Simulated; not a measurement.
# Ge2H (hydrogen-terminated (001) film, symmetric dihydride, 8 layers): band gap by G0W0 on PBEsol

Aim: the quasiparticle gap of Ge2H (hydrogen-terminated (001) film, symmetric dihydride, 8 layers), starting from PBEsol.

Method: PBEsol, then G0W0 on it, plane waves, PAW.

### Step 1. Starting point

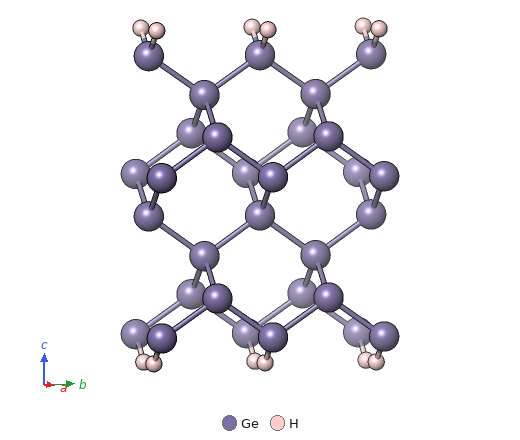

The starting structure, seen from the side, with the c axis up (germanium purple, hydrogen pink). 1×2×1 cells are drawn. Some periodic images of atoms are drawn too.

The cell holds 12 atoms: 8 Ge and 4 H. Its edges and angles: a = 4.001 Å, b = 4.001 Å, c = 46.600 Å, α = 90.0°, β = 90.0°, γ = 90.0°. It derives from Ge. Vacuum lies along c.

The structure was relaxed with PBEsol (ions only). The runs that relaxed it are not among those shown. The Coulomb interaction is cut off across the vacuum.

The logs state that the PAW files were generated under PBE.

### Step 2. The PBEsol band structure

Levels along a band path and on the mesh show where this functional puts the band edges.

This step: DFT, PBEsol, plane waves, PAW; PAW set soft_1.

Contents of input.yaml:

```yaml
crystal:
  lattice:
    - [4.000810168, 0.0, 0.0]
    - [0.0, 4.000810168, 0.0]
    - [0.0, 0.0, 46.6]
  atoms:
    - { symbol: Ge, position: [0.0, 0.0, 0.3945543886] }
    - { symbol: Ge, position: [1.0, 0.5, 0.4242338144] }
    - { symbol: Ge, position: [0.5, 0.5, 0.454530241] }
    - { symbol: Ge, position: [0.5, 1.0, 0.4848297431] }
    - { symbol: Ge, position: [0.0, 0.0, 0.5151702569] }
    - { symbol: Ge, position: [1.0, 0.5, 0.545469759] }
    - { symbol: Ge, position: [0.5, 0.5, 0.5757661856] }
    - { symbol: Ge, position: [0.5, 1.0, 0.6054456114] }
    - { symbol: H, position: [0.3047525499, 1.0, 0.3744762731] }
    - { symbol: H, position: [0.6952474501, 1.0, 0.3744762731] }
    - { symbol: H, position: [0.1952474501, 1.0, 0.6255237269] }
    - { symbol: H, position: [0.8047525499, 0.0, 0.6255237269] }
  periodic: [true, true, false]
kpoints:
  mp_grid: { grid: [6, 6, 1] }
  band_path:
    path: [[0, 0, 0], [0.5, 0, 0], [0.5, 0.5, 0], [0, 0.5, 0], [0, 0, 0]]
    npoints: 10
hamiltonian:
  xc: pbesol
  pseudopotentials: { kind: paw, paw: { folder: soft_1 }, xc_functional: pbe }
scf:
  occupations: { method: fermi_dirac, width: 0.02 }
  n_extra_bands: 8
output:
  eigenvalues: true
  write_density: true
  write_potential: true
  elf: true
  volumetric_format: npy
```

Started as:

```sh
dft run input.yaml --threads 3 --pin off --max-ram 92160MiB --backend cuda --events-out ev --progress --plain --runs-dir out --devices 1 --max-vram 13GiB
```

Numbers of over 12 decimals in the logs are rounded to 6 here.

The log of the run:

```text
scf.n_extra_bands = 8 over 58 filled bands (N_el = 116.0): the run solves 66 bands
GPUs: using 1 of 1 available (devices: 1).
Engine: dft, x86_64-unknown-linux-gnu
Pseudopotentials: kind: paw
Pseudopotential: Ge, paw, valence charge 14, recommended cutoff 420 eV (normal), soft_1/Ge.paw
Pseudopotential: H, paw, valence charge 1, recommended cutoff 420 eV (normal), soft_1/H.paw
Functional definition: PBEsol
  exchange = pbesol_x
  correlation = pbesol_c
device memory: the entry about to start is reckoned to put 6.9 GiB on a device that reports 39.7 GiB free (of which the cap on the GPU budget leaves the run 13.0 GiB)
GPU FFT provider: cuFFT
GPU libraries: cuBLAS 13.8.2, cuFFT 12.4.0, cuSOLVER 12.3.4
Crystal: 12 atoms, lattice volume = 745.902 Å³
Basis set: ecut = 420 eV, 14603 PW (Γ)
Bands: 66, of which v1, the nominal top of the filled ones, is band 58 counted from 1 (57 counted from 0)
Symmetry: 8 space group operations
Space group: Pmma (ITA 51), of the structure as read, at distance tolerance 9.1e-5 Å
k-points: 16 of 36
Non-local potential: Ge, projectors of the file, l = 0: 2, l = 1: 2, l = 2: 3, l = 3: 1
Non-local potential: H, projectors of the file, l = 0: 2, l = 1: 1
PAW form: soft (Blöchl's): semilocal exchange-correlation on the pseudo side does not see the compensation charge
PAW frozen core: Ge, regenerated for the run's functional, and the local potential with it (the file was generated under x = pbe(κ = 0.804, μ = 0.219515), c = pbe(β = 0.066725))
PAW one-centre angular grid: Ge, 590 points (default); XC on 64 Gauss nodes
PAW one-centre angular grid: H, 110 points (default); XC on 64 Gauss nodes
Initial density: superposition of atomic densities (neutral atoms: chi_scale 0, normalization atom)
Initial wavefunctions: pseudopotential atomic-orbital guess
GPU buffer pool allocated for 233280 grid points (all kernels)
GPU transforms: local potential and band sums: pruned to the plane-wave sphere, on 27×27×320
Functional: x = pbesol(κ = 0.804, μ = 0.123457), c = pbesol(β = 0.046)
SCF iter   1: F=—  HF=-34090.429207 eV  |F-HF|=—  |Δ(HF+E_count)|=         —  Δρ=2.62e-2  dr2=4.32e0  ethr=3.10e-3  ⟨swp⟩=10.1  Hψ=4796  notcnv=0
preconditioner: auto → Resta (q_TF=auto, 2.001 Å⁻¹)  ε∞=1.5  [insulator: Δε(μ)=0.990 eV  Ē_g=21.232 eV  σ=0.020 eV  W_gap=1.00  n_scr=104 (ndim 8)  ℏωp=14.6 eV  f_vac=0.694  D(μ)=0.00/eV (n_scr^D=0)  ε∞_Penn≈1.5  vacuum switching on, ρ_ref=3.3e-2 e/Å³]
SCF iter   2: F=—  HF=-34089.506222 eV  |F-HF|=—  |Δ(HF+E_count)|=   9.23e-1  Δρ=1.15e-2  dr2=1.10e0  ethr=3.10e-3  ⟨swp⟩=3.0  Hψ=1540  notcnv=0  defer=51
SCF iter   3: F=—  HF=-34089.961277 eV  |F-HF|=—  |Δ(HF+E_count)|=   4.55e-1  Δρ=6.55e-3  dr2=5.35e0  ethr=9.51e-4  ⟨swp⟩=4.6  Hψ=2132  notcnv=0  defer=44  recentre
SCF iter   4: F=—  HF=-34089.280975 eV  |F-HF|=—  |Δ(HF+E_count)|=   6.80e-1  Δρ=1.56e-3  dr2=2.76e-2  ethr=9.51e-4  ⟨swp⟩=3.9  Hψ=1581  notcnv=0  defer=54
SCF iter   5: F=—  HF=-34089.278375 eV  |F-HF|=—  |Δ(HF+E_count)|=   2.60e-3  Δρ=7.40e-4  dr2=1.78e-3  ethr=2.38e-5  ⟨swp⟩=3.2  Hψ=1689  notcnv=0  defer=56
SCF iter   6: F=—  HF=-34089.279146 eV  |F-HF|=—  |Δ(HF+E_count)|=   7.71e-4  Δρ=1.50e-4  dr2=1.67e-4  ethr=1.54e-6  ⟨swp⟩=2.8  Hψ=1614  notcnv=0  defer=56
SCF iter   7: F=—  HF=-34089.279135 eV  |F-HF|=—  |Δ(HF+E_count)|=   1.15e-5  Δρ=3.03e-5  dr2=6.33e-6  ethr=1.44e-7  ⟨swp⟩=3.8  Hψ=2275  notcnv=0  defer=56
SCF iter   8: F=—  HF=-34089.279414 eV  |F-HF|=—  |Δ(HF+E_count)|=   2.79e-4  Δρ=1.13e-5  dr2=8.53e-7  ethr=5.45e-9  ⟨swp⟩=2.4  Hψ=1949  notcnv=0  defer=56
SCF iter   9: F=-34089.279414 eV  HF=-34089.279414 eV  |F-HF|=4.47e-8  |Δ(HF+E_count)|=   8.40e-7  Δρ=2.57e-6  dr2=4.95e-8  ethr=8.62e-11  ⟨swp⟩=13.1  Hψ=5607  notcnv=0
SCF 1 converged in 9 iterations: F = -34089.279414 eV  dr2 = 4.95e-8
  greatest PAW one-centre occupation: 0.998 electrons in one spin orbital (limit 2), on the Ge atom at site 7 (counted from 0), in its partial waves of l = 2
device memory: the entry about to start is reckoned to put 5.1 GiB on a device that reports 50.0 GiB free (of which the cap on the GPU budget leaves the run 12.9 GiB)
NSCF: frozen V_eff on 41 k-points
WARN: The output density's exchange-correlation potential varies sharply where the density is thin. Do not read a vacuum level from v_tot or v_xc, or from such a field of the output density. On a cell that repeats whose density bears no net charge and no dipole along the vacuum's axis use v_es (v_loc + v_h of the components); under efield.dipole_correction with no amplitude use v_es + v_field, which holds any externa [...]
SCF converged after 9 iterations
Free energy (F): -34089.279414 eV
Harris-Foulkes:  -34089.279414 eV  (|F-HF|=4.47e-8)
Internal energy: -34089.279414 eV  (E = F + TS)
E sigma→0 (E₀):  -34089.279414 eV
Fermi energy:    -4.060473 eV
--- Per-component energies (eV) ---
  E_band       = -2652.622743
  E_kinetic    = 796.297027
  E_local      = -608800.220874  (includes V_loc(G=0)·N_el)
  E_nonlocal   = 1761.492345
  E_hartree    = 303249.370043
  E_xc         = -602.537798
  E_vxc        = -565.323984  (∫ρ·V_xc dr)
  E_paw        = -15785.504442  (= ΣΔE_a)
  E_vpaw       = -2343.661334  (= ΣTr[D̂ρ^β])
  E_aug_tail   = -0.003549  (compensation charges beyond the density's cutoff)
  E_ewald      = 285284.484332
  E_core_change = 7.343502  (= ΣΔE_core)
  E_smearing   = -0.000000  (= −TS)
  E_closure    = -0.000000  (closes the sum)
  Σ components = -34089.279414   (vs F -34089.279414, Δ=0.00e0)
--- Band table (eV; the first three rows and the last of 16) ---
  k-point 0: bands = [... 54 lower, -5.5489, -5.5031, -4.5826, -4.5714, -3.5579, -3.4156, -3.3963, -2.8054, ... 4 higher]
  k-point 1: bands = [... 54 lower, -5.8517, -5.5246, -5.1937, -4.6647, -3.0898, -2.8525, -2.8133, -1.9641, ... 4 higher]
  k-point 2: bands = [... 54 lower, -6.0777, -5.9719, -5.5073, -5.0070, -3.2527, -3.2427, -2.6694, -1.5488, ... 4 higher]
  k-point 15: bands = [... 54 lower, -7.3503, -7.3503, -7.3371, -7.3371, -2.8991, -2.8991, -2.7629, -2.7629, ... 4 higher]
  ° read free of the cell's end (the report's vacuum.weakly_bound_levels)
```

Run time: 11 s. Hardware: 1 × NVIDIA H100 80GB HBM3 (shared by 6 runs) with 3 threads of AMD EPYC 7R13 (Zen 3), shared host; peak memory 1.3 GiB; 21 s of CPU time.

Reading the cycles: dr2 is the Hartree energy of the density residual (eV), the measure of convergence; HF is the Harris–Foulkes estimate of the energy, which meets the free energy F at convergence.

Numbers from this step:

```yaml
filled_bands: 58
gap: 1.014 eV
valence_top_at: Γ
conduction_bottom_at: Γ
least_direct_gap: 1.014 eV
cell_height: 46.60 Å
thickness_between_outer_atoms: 11.70 Å
ionisation_potential_top_face: 4.571 eV
electron_affinity_top_face: 3.558 eV
```

Over mesh and path the gap is 1.014 eV, direct, at k = Γ. The program's warnings for this run: xc potential rough in thin density.

The electronic bands at the labelled points (eV, zero at the top of the highest nominally filled band):

| point | band 55 | band 56 | band 57 | band 58 | band 59 | band 60 | band 61 | band 62 |
| --- | --- | --- | --- | --- | --- | --- | --- | --- |
| Γ | -0.98 | -0.93 | -0.01 | 0.00 | 1.01 | 1.16 | 1.18 | 1.77 |
| X | -1.02 | -1.02 | -0.92 | -0.92 | 1.22 | 1.22 | 2.25 | 2.25 |
| S | -2.78 | -2.78 | -2.77 | -2.77 | 1.67 | 1.67 | 1.81 | 1.81 |
| Y | -1.64 | -1.02 | -1.01 | -0.97 | 1.07 | 1.22 | 2.04 | 3.24 |
| Γ | -0.98 | -0.93 | -0.01 | 0.00 | 1.01 | 1.16 | 1.18 | 1.77 |

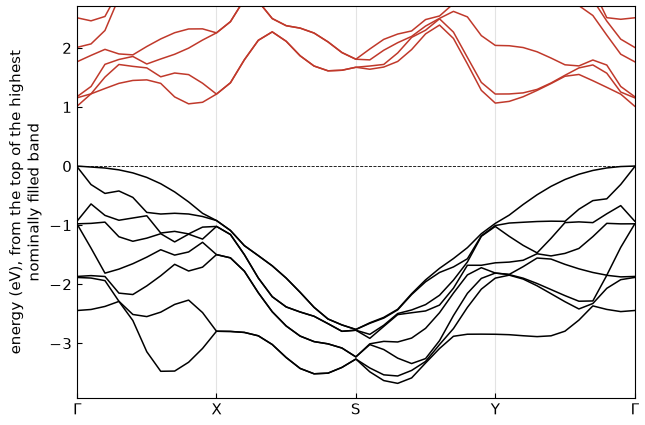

Electronic bands along the path; lines of filled and empty bands in two colours.

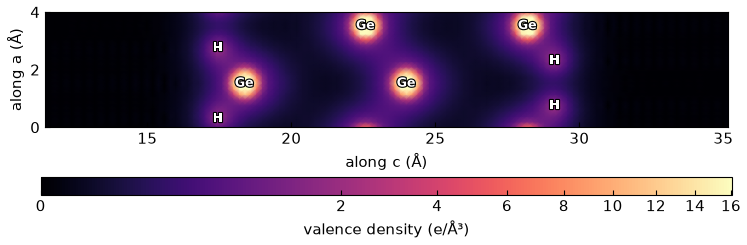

Valence density in the ca plane at fractional y = 0.000, with atoms of Ge and H within 0.2 Å of it. It is the smooth field of the valence electrons, not physical close to the nuclei. The map starts off the cell's origin, so that atoms lie inside it. The colour scale is stretched toward low values. The far vacuum is left out of the map.

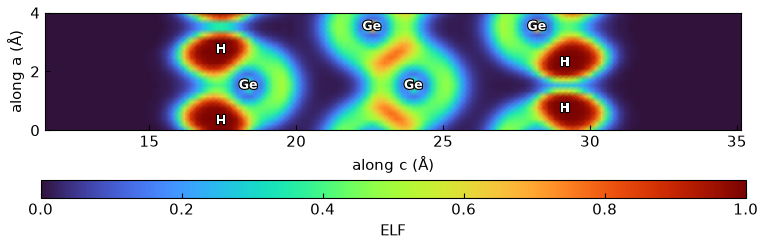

ELF in the ca plane at fractional y = 0.000, with atoms of Ge and H within 0.2 Å of it. It is the smooth field of the valence electrons, not physical close to the nuclei. The map starts off the cell's origin, so that atoms lie inside it. The far vacuum is left out of the map.

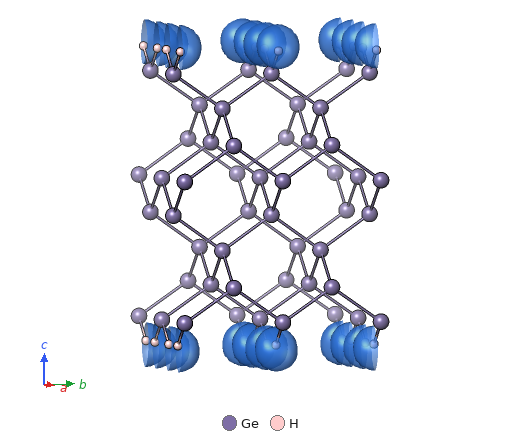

Surface of ELF = 0.85. 2×2×1 cells are drawn.

(Continued in part 2 of 2.)

[Paths, hosts, dates, memory and timing lines, banners, echoed tables and standing remarks are left out of the program output.]

[Logs are printed without paths, hosts, clocks, repeated set-up lines and the standing remarks that a program may print on its own settings, such as how far it seeks lower states.]

[Runs of the session that timed out or met a known fault of the program may be left out.]

[Cells called generated may have been cut or substituted from an entry of the Crystallography Open Database or the Materials Project.]

[Hosts, paths, dates, database ids (printed as entryN), source tags and the programs' standing remarks are cut or masked in the printed files.]
